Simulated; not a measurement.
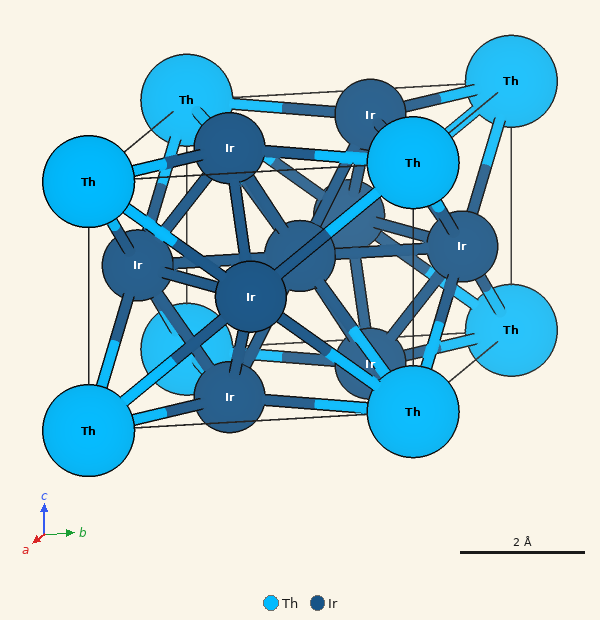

**Figure 1.** The input geometry (ball-and-stick view of the cell of the calculation, seen slightly off an axis).

**ThIr₅: geometry relaxation (part 1 of 2)**

The run: geometry relaxation of ThIr₅ (6 atoms in the cell). Method and program: DFT PBE, scalar-relativistic, plane waves, PAW, no spin polarisation.

**Input**
```yaml
crystal:
  lattice:
    - [5.3922654804, 1.0e-10, 0.0]
    - [-2.6961327403, 4.66983889, 0.0]
    - [0.0, 0.0, 4.1731445893]
  atoms:
    - { symbol: Th, position: [0.0, 0.0, 0.0] }
    - { symbol: Ir, position: [0.3333333333, 0.6666666667, 0.0] }
    - { symbol: Ir, position: [0.6666666667, 0.3333333333, 0.0] }
    - { symbol: Ir, position: [0.5, 0.0, 0.5] }
    - { symbol: Ir, position: [0.5, 0.5, 0.5] }
    - { symbol: Ir, position: [0.0, 0.5, 0.5] }
basis:
  ecutwfc: 420
  ecutrho_ratio: 4
kpoints:
  mp_grid: { grid: [6, 6, 8] }
hamiltonian:
  xc: pbe
scf:
  occupations: { method: gaussian, width: 0.05 }
output:
  forces: true
  stress: true
  eigenvalues: true
relax:
  f_tol: 0.015
  max_steps: 40
  cell: { stress_tol: 0.15, fix: [volume] }
```

Launched with:
```bash
dft run input.yaml --threads 8 --pin off --max-ram 12288MiB --backend cpu --events-out ev --progress --plain --runs-dir out
```

**What the program printed**
```
Engine: dft, aarch64-unknown-linux-gnu
Pseudopotentials: kind: paw
Pseudopotential: Th, paw, valence charge 12, recommended cutoff 420 eV (normal), Th.paw
Pseudopotential: Ir, paw, valence charge 17, recommended cutoff 420 eV (normal), Ir.paw
Functional definition: PBE
  parameter kappa = 0.804
  parameter beta = 0.06672455060314922
  exchange = pbe_x(kappa = kappa, mu = beta*pi^2/3)
  correlation = pbe_c(beta = beta)
Crystal: 6 atoms, lattice volume = 105.084 Å³
Basis set: ecut = 420 eV, 2035 PW (Γ), exchange–correlation on 80×80×60 points (8 copies of the dense FFT grid, shifted against one another)
Bands: 59, of which v1, the nominal top of the filled ones, is band 49 counted from 1 (48 counted from 0)
Symmetry: 24 space group operations
Space group: P6/mmm (ITA 191), of the structure as read, at distance tolerance 4.7e-5 Å
k-points: 35 of 288
Non-local potential: Th, projectors of the file, l = 0: 3, l = 1: 2, l = 2: 2, l = 3: 3
Non-local potential: Ir, projectors of the file, l = 0: 3, l = 1: 2, l = 2: 2, l = 3: 1
PAW form: soft (Blöchl's): semilocal exchange-correlation on the pseudo side does not see the compensation charge
PAW one-centre angular grid: Th, 590 points (default); XC on 64 Gauss nodes
PAW one-centre angular grid: Ir, 590 points (default); XC on 64 Gauss nodes
Initial density: superposition of atomic densities (neutral atoms: chi_scale 0, normalization atom), corrected by the library's trained network
Initial wavefunctions: pseudopotential atomic-orbital guess
Functional: x = pbe(κ = 0.804, μ = 0.2195149727645171), c = pbe(β = 0.06672455060314922)
SCF iter   1: F=—  HF=-72912.420944 eV  |F-HF|=—  |Δ(HF+E_count)|=         —  Δρ=7.33e-3  dr2=4.79e-2  ethr=1.77e-3  ⟨swp⟩=4.2  Hψ=6614  notcnv=0
preconditioner: auto → Kerker (q_TF=auto, 2.692 Å⁻¹)  [metal: Δε(μ)=0.010 eV  Ē_g=6.928 eV  σ=0.050 eV  W_gap=0.12  n_scr=32 (ndim 8)  ℏωp=26.9 eV  f_vac=0.000  D(μ)=8.65/eV (n_scr^D=94)]
SCF iter   2: F=—  HF=-72912.421494 eV  |F-HF|=—  |Δ(HF+E_count)|=   5.50e-4  Δρ=3.94e-3  dr2=1.35e-2  ethr=4.94e-5  ⟨swp⟩=1.5  Hψ=2562  notcnv=0  defer=42
SCF iter   3: F=—  HF=-72912.421745 eV  |F-HF|=—  |Δ(HF+E_count)|=   2.51e-4  Δρ=4.87e-4  dr2=2.77e-4  ethr=1.40e-5  ⟨swp⟩=2.0  Hψ=2569  notcnv=0  defer=42
SCF iter   4: F=—  HF=-72912.421718 eV  |F-HF|=—  |Δ(HF+E_count)|=   2.67e-5  Δρ=1.07e-4  dr2=1.43e-5  ethr=2.86e-7  ⟨swp⟩=2.0  Hψ=2759  notcnv=0  defer=42
SCF iter   5: F=—  HF=-72912.421702 eV  |F-HF|=—  |Δ(HF+E_count)|=   1.66e-5  Δρ=3.37e-5  dr2=1.49e-6  ethr=1.47e-8  ⟨swp⟩=2.0  Hψ=2466  notcnv=0  defer=53
SCF iter   6: F=—  HF=-72912.421702 eV  |F-HF|=—  |Δ(HF+E_count)|=   1.47e-7  Δρ=9.31e-6  dr2=2.12e-7  ethr=1.53e-9  ⟨swp⟩=2.0  Hψ=2620  notcnv=0  defer=55
SCF iter   7: F=-72912.421702 eV  HF=-72912.421702 eV  |F-HF|=7.95e-9  |Δ(HF+E_count)|=   2.90e-9  Δρ=3.12e-6  dr2=1.80e-8  ethr=1.03e-10  ⟨swp⟩=8.5  Hψ=7689  notcnv=0
SCF 1 converged in 7 iterations: F = -72912.421702 eV  dr2 = 1.80e-8
  greatest PAW one-centre occupation: 1.000 electrons in one spin orbital (limit 2), on the Ir atom at site 3 (counted from 0), in its partial waves of l = 0
relax step   1: F+E_penalty+E_count = -72912.42170180 eV  Δ(F+E_penalty+E_count) = +0.000e0 eV  max|allowed force component| = 5.551e-17 eV/Å  Δτ_max = 0.0000 Å  P = +7.581 GPa  Ω = 105.084 Å³  fix = [volume]  reactions: volume +7.581 GPa  (7 SCF iters, dr2 threshold 1.00e-7 eV, accepted)
Basis set: ecut = 420 eV, 2049 PW (Γ), exchange–correlation on 80×80×60 points (8 copies of the dense FFT grid, shifted against one another)
Initial density: handed on by an earlier stage of this run
Initial wavefunctions: those handed on with the density
iter 1 solved again at ethr=6.58e-5 eV; its pass at ethr=3.10e-3 eV (dr2=6.38e-2 eV) is discarded
SCF iter   1: F=—  HF=-72912.670164 eV  |F-HF|=—  |Δ(HF+E_count)|=         —  Δρ=7.34e-3  dr2=6.56e-2  ethr=6.58e-5  ⟨swp⟩=2.0  Hψ=10521  notcnv=0
preconditioner: auto → Kerker (q_TF=auto, 2.692 Å⁻¹)  [metal: Δε(μ)=0.014 eV  Ē_g=6.959 eV  σ=0.050 eV  W_gap=0.16  n_scr=26 (ndim 8)  ℏωp=26.9 eV  f_vac=0.000  D(μ)=7.84/eV (n_scr^D=82)]
SCF iter   2: F=—  HF=-72912.660879 eV  |F-HF|=—  |Δ(HF+E_count)|=   9.28e-3  Δρ=3.80e-3  dr2=1.98e-2  ethr=6.58e-5  ⟨swp⟩=2.0  Hψ=2161  notcnv=0
SCF iter   3: F=—  HF=-72912.656869 eV  |F-HF|=—  |Δ(HF+E_count)|=   4.01e-3  Δρ=6.05e-4  dr2=4.25e-4  ethr=2.04e-5  ⟨swp⟩=2.4  Hψ=2854  notcnv=0
SCF iter   4: F=—  HF=-72912.656725 eV  |F-HF|=—  |Δ(HF+E_count)|=   1.44e-4  Δρ=1.08e-4  dr2=1.30e-5  ethr=4.38e-7  ⟨swp⟩=2.1  Hψ=2873  notcnv=0
SCF iter   5: F=—  HF=-72912.656726 eV  |F-HF|=—  |Δ(HF+E_count)|=   2.93e-7  Δρ=3.05e-5  dr2=1.64e-6  ethr=1.34e-8  ⟨swp⟩=2.2  Hψ=2707  notcnv=0
SCF iter   6: F=-72912.656725 eV  HF=-72912.656726 eV  |F-HF|=1.47e-7  |Δ(HF+E_count)|=   1.82e-7  Δρ=8.31e-6  dr2=2.35e-7  ethr=6.19e-10  ⟨swp⟩=6.8  Hψ=7806  notcnv=0
SCF 2 converged in 6 iterations: F = -72912.656725 eV  dr2 = 2.35e-7
  greatest PAW one-centre occupation: 1.000 electrons in one spin orbital (limit 2), on the Ir atom at site 5 (counted from 0), in its partial waves of l = 0
relax step   2: F+E_penalty+E_count = -72912.65672539 eV  Δ(F+E_penalty+E_count) = -2.350e-1 eV  max|allowed force component| = 2.159e-17 eV/Å  Δτ_max = 0.0000 Å  P = +5.530 GPa  Ω = 105.084 Å³  energy of the carried Pulay correction = -5.287e-4 eV  fix = [volume]  reactions: volume +5.530 GPa  (6 SCF iters, dr2 threshold 6.00e-7 eV, accepted)
Basis set: ecut = 420 eV, 2037 PW (Γ), exchange–correlation on 80×80×60 points (8 copies of the dense FFT grid, shifted against one another)
iter 1 solved again at ethr=1.74e-6 eV; its pass at ethr=3.10e-3 eV (dr2=1.69e-3 eV) is discarded
SCF iter   1: F=—  HF=-72912.670710 eV  |F-HF|=—  |Δ(HF+E_count)|=         —  Δρ=1.35e-3  dr2=1.97e-3  ethr=1.74e-6  ⟨swp⟩=2.0  Hψ=10348  notcnv=0
preconditioner: auto → Kerker (q_TF=auto, 2.692 Å⁻¹)  [metal: Δε(μ)=0.019 eV  Ē_g=6.990 eV  σ=0.050 eV  W_gap=0.21  n_scr=26 (ndim 8)  ℏωp=26.9 eV  f_vac=0.000  D(μ)=7.63/eV (n_scr^D=70)]
SCF iter   2: F=—  HF=-72912.670416 eV  |F-HF|=—  |Δ(HF+E_count)|=   2.94e-4  Δρ=7.17e-4  dr2=6.20e-4  ethr=1.74e-6  ⟨swp⟩=1.1  Hψ=2067  notcnv=0
SCF iter   3: F=—  HF=-72912.670288 eV  |F-HF|=—  |Δ(HF+E_count)|=   1.28e-4  Δρ=1.15e-4  dr2=1.14e-5  ethr=6.39e-7  ⟨swp⟩=2.4  Hψ=2912  notcnv=0
SCF iter   4: F=—  HF=-72912.670231 eV  |F-HF|=—  |Δ(HF+E_count)|=   5.70e-5  Δρ=1.87e-5  dr2=2.55e-7  ethr=1.18e-8  ⟨swp⟩=2.3  Hψ=3246  notcnv=0
iter 5 did not close the SCF: its close was put off for the readings that it lacked (scf_convergence_deferred on its scf_iter line)
SCF iter   5: F=-72912.670232 eV  HF=-72912.670232 eV  |F-HF|=3.67e-9  |Δ(HF+E_count)|=   6.09e-8  Δρ=4.31e-6  dr2=1.43e-8  ethr=2.62e-10  ⟨swp⟩=2.2  Hψ=2898  notcnv=0
SCF iter   6: F=-72912.670232 eV  HF=-72912.670232 eV  |F-HF|=1.02e-10  |Δ(HF+E_count)|=   5.20e-9  Δρ=8.20e-7  dr2=7.73e-10  ethr=1.47e-11  ⟨swp⟩=2.5  Hψ=5574  notcnv=0
SCF 3 converged in 6 iterations: F = -72912.670232 eV  dr2 = 7.73e-10
  greatest PAW one-centre occupation: 1.000 electrons in one spin orbital (limit 2), on the Ir atom at site 4 (counted from 0), in its partial waves of l = 0
relax step   3: F+E_penalty+E_count = -72912.67023151 eV  Δ(F+E_penalty+E_count) = -1.351e-2 eV  max|allowed force component| = 1.542e-17 eV/Å  Δτ_max = 0.0000 Å  P = +5.721 GPa  Ω = 105.084 Å³  energy of the carried Pulay correction = -4.250e-4 eV  fix = [volume]  reactions: volume +5.721 GPa  (6 SCF iters, dr2 threshold 6.00e-7 eV, accepted)
Basis set: ecut = 420 eV, 2037 PW (Γ), exchange–correlation on 72×72×60 points (8 copies of the dense FFT grid, shifted against one another)
Initial wavefunctions: pseudopotential atomic-orbital guess (no wavefunctions were taken with the density)
iter 1 solved again at ethr=5.76e-8 eV; its pass at ethr=3.10e-3 eV (dr2=5.59e-5 eV) is discarded
SCF iter   1: F=—  HF=-72912.670166 eV  |F-HF|=—  |Δ(HF+E_count)|=         —  Δρ=2.43e-4  dr2=3.11e-6  ethr=5.76e-8  ⟨swp⟩=4.2  Hψ=12487  notcnv=0
preconditioner: auto → Kerker (q_TF=auto, 2.692 Å⁻¹)  [metal: Δε(μ)=0.023 eV  Ē_g=6.984 eV  σ=0.050 eV  W_gap=0.25  n_scr=26 (ndim 8)  ℏωp=26.9 eV  f_vac=0.000  D(μ)=7.62/eV (n_scr^D=70)]
SCF iter   2: F=—  HF=-72912.670196 eV  |F-HF|=—  |Δ(HF+E_count)|=   3.00e-5  Δρ=1.23e-4  dr2=7.37e-7  ethr=3.20e-9  ⟨swp⟩=2.2  Hψ=3359  notcnv=0
SCF iter   3: F=—  HF=-72912.670224 eV  |F-HF|=—  |Δ(HF+E_count)|=   2.77e-5  Δρ=5.81e-6  dr2=7.71e-9  ethr=7.60e-10  ⟨swp⟩=2.6  Hψ=3729  notcnv=0
iter 4 did not close the SCF: its close was put off for the readings that it lacked (scf_convergence_deferred on its scf_iter line)
SCF iter   4: F=-72912.670224 eV  HF=-72912.670224 eV  |F-HF|=1.46e-10  |Δ(HF+E_count)|=   3.51e-8  Δρ=4.51e-7  dr2=1.20e-10  ethr=7.95e-12  ⟨swp⟩=2.1  Hψ=2980  notcnv=0
iter 5 did not close the SCF: its close was put off for the readings that it lacked (scf_convergence_deferred on its scf_iter line)
SCF iter   5: F=-72912.670224 eV  HF=-72912.670224 eV  |F-HF|=0.00e0  |Δ(HF+E_count)|=  1.75e-10  Δρ=9.96e-8  dr2=2.05e-11  ethr=1.00e-12  ⟨swp⟩=1.0  Hψ=2065  notcnv=0
iter 6 did not close the SCF: its close was put off for the readings that it lacked (scf_convergence_deferred on its scf_iter line)
SCF iter   6: F=-72912.670224 eV  HF=-72912.670224 eV  |F-HF|=2.91e-11  |Δ(HF+E_count)|=  1.46e-11  Δρ=3.59e-8  dr2=3.33e-12  ethr=1.00e-12  ⟨swp⟩=1.0  Hψ=2065  notcnv=0
iter 7 did not close the SCF: its close was put off for the readings that it lacked (scf_convergence_deferred on its scf_iter line)
SCF iter   7: F=-72912.670224 eV  HF=-72912.670224 eV  |F-HF|=1.46e-11  |Δ(HF+E_count)|=  2.91e-11  Δρ=9.25e-9  dr2=2.15e-13  ethr=1.00e-12  ⟨swp⟩=1.0  Hψ=2065  notcnv=0
SCF iter   8: F=-72912.670224 eV  HF=-72912.670224 eV  |F-HF|=1.46e-11  |Δ(HF+E_count)|=  2.91e-11  Δρ=2.14e-9  dr2=7.07e-15  ethr=1.00e-12  ⟨swp⟩=1.0  Hψ=4271  notcnv=0
SCF 4 converged in 8 iterations: F = -72912.670224 eV  dr2 = 7.07e-15
relax step   4: F+E_penalty+E_count = -72912.67022420 eV  Δ(F+E_penalty+E_count) = +7.308e-6 eV  max|allowed force component| = 8.327e-17 eV/Å  Δτ_max = 0.0000 Å  P = +5.718 GPa  Ω = 105.084 Å³  fix = [volume]  reactions: volume +5.718 GPa  stress off target by 9.45e-2 GPa on what of the cell is left free  SCF on the basis re-selected at this cell (its energy is not comparable with the rows above)  (8 SCF iters)
```

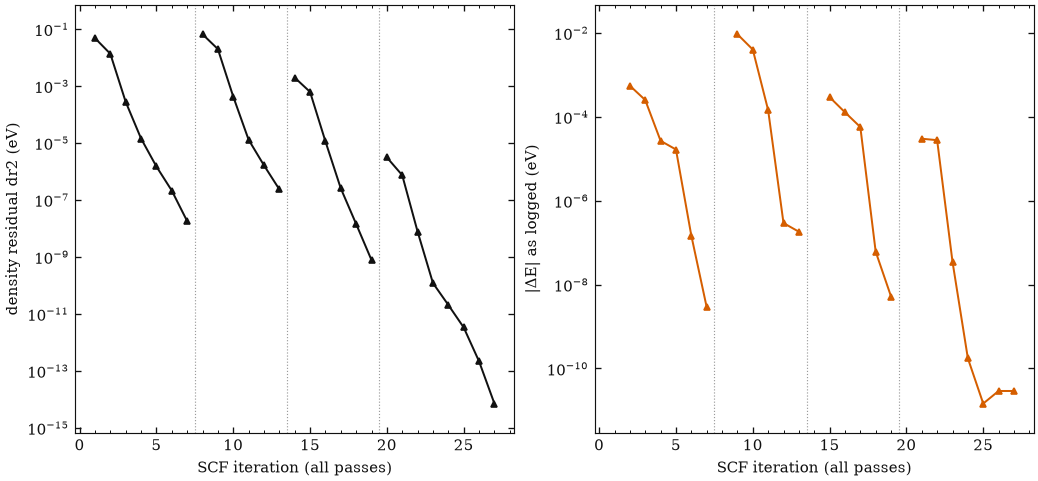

**Figure 2.** Convergence of the self-consistent field: density residual dr2 and size of the energy change against the SCF iteration. The dotted lines part the SCF passes of the relaxation: geometry steps, rejected trials and re-solves on a re-selected basis. The passes take 7, 6, 6 and 8 iterations.

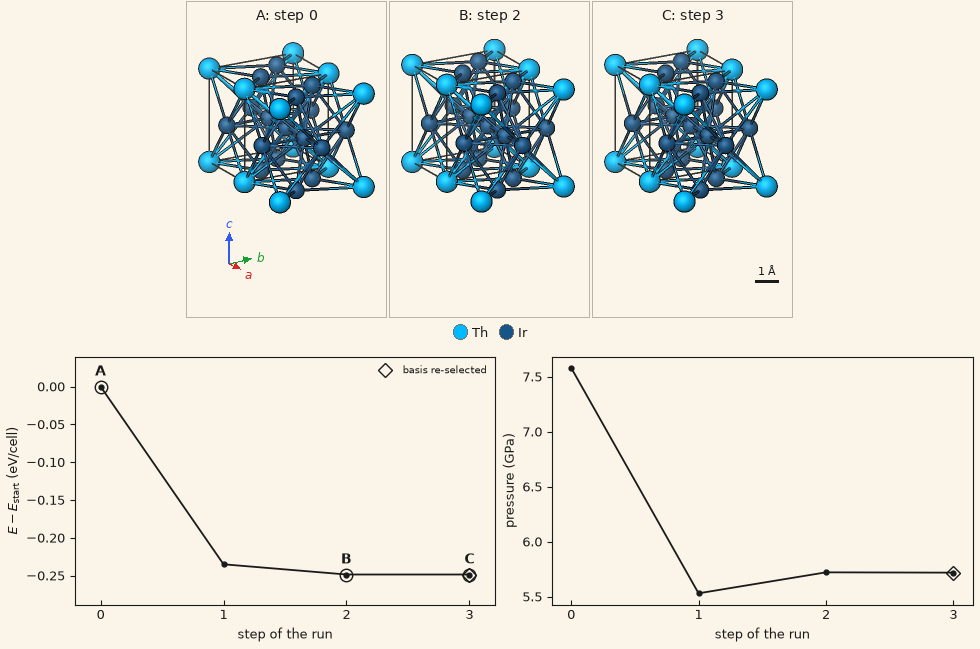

**Figure 3.** Frames of the relaxation (ball-and-stick view of the cell of the calculation, repeated 2 × 1 × 1, seen slightly off an axis) above the curves, on which the letters mark them (the first geometry is step 0 here and step 1 in the log).

Time and hardware: the PBE fixed-volume relaxation behind this (6 atoms in its input) took 5.9 s on 8 threads of Arm Neoverse V2, with a peak memory of 0.69 GiB. The host was shared, so the time is rough. The program was a development build.
